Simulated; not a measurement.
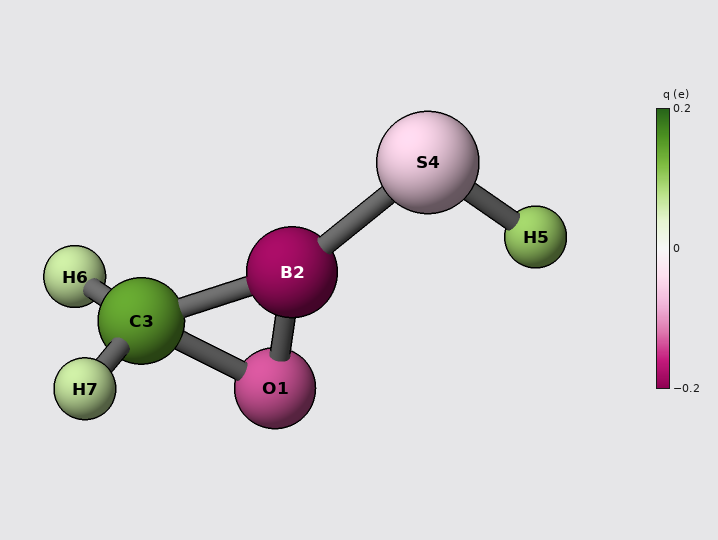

Atoms are coloured by their Mulliken charges. The computed structure is the end point of a PBE-D4/def2-SVP optimisation. No frequency run is at hand to confirm it as a minimum. Properties computed with RKS PBE-D4/def2-SVP.

### Which atom carries the highest charge (most positive or least negative)?

C3 (0.14 e).

### And the lowest?

B2 (−0.18 e).

List the Mulliken charges.

```tsv
atom	value (e)
O1	−0.13
B2	−0.18
C3	0.14
S4	−0.05
H5	0.10
H6	0.07
H7	0.07
```

Mulliken values depend strongly on the basis set and can even reverse the polarity of a bond.

The run behind this (7 atoms in its input) took 11 s of wall time on 2 threads of Arm Neoverse V2. The host was shared with other jobs. The program was a development build.
